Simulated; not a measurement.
# Zn/BeO/Os, plane by plane

A film of BeO between Zn and Os, with empty space beyond the electrodes. The picture shows the structure after relaxing the atoms with PBE.

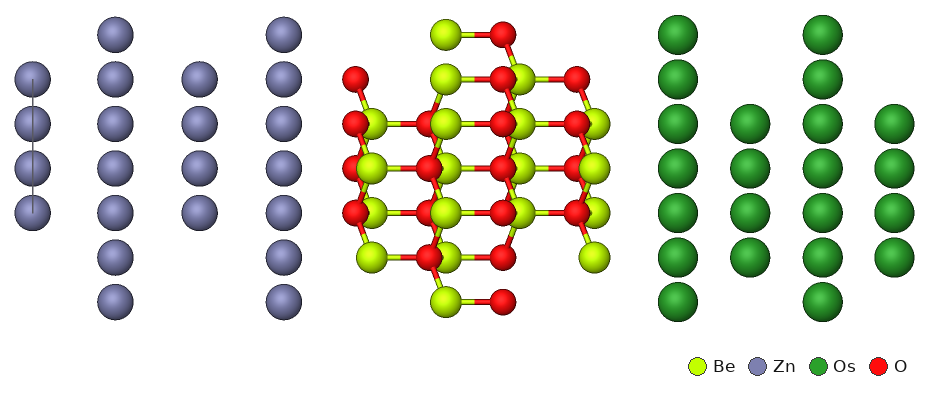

BeO has the zinc-blende structure here. Left to right the picture shows four planes of Zn, eight planes that each hold Be or O, and four planes of Os. From its first to its last plane the BeO film measures 7.19 Å. Next to it the electrodes' nearest planes stand 2.16 Å away on the left and 2.51 Å on the right. To share one net in the plane, the materials are stretched (+) or compressed (−) along the interface: Zn by +0.8 %, BeO by −0.8 % and Os by −2.5 %.

| plane | atoms | distance to the next (Å) |
| --- | --- | --- |
| 1 | 1 Zn | 2.49 |
| 2 | 1 Zn | 2.54 |
| 3 | 1 Zn | 2.54 |
| 4 | 1 Zn | 2.16 |
| 5 | 1 O | 0.49 |
| 6 | 1 Be | 1.72 |
| 7 | 1 O | 0.50 |
| 8 | 1 Be | 1.72 |
| 9 | 1 O | 0.51 |
| 10 | 1 Be | 1.72 |
| 11 | 1 O | 0.53 |
| 12 | 1 Be | 2.51 |
| 13 | 1 Os | 2.18 |
| 14 | 1 Os | 2.18 |
| 15 | 1 Os | 2.16 |
| 16 | 1 Os |  |

The run (relaxation of atoms, PBE, BeZnOsO, 16 atoms, k-mesh 12×12×1, cutoff 420 eV) took 84 s on 8 threads of Intel Xeon at 2.70GHz, shared host.
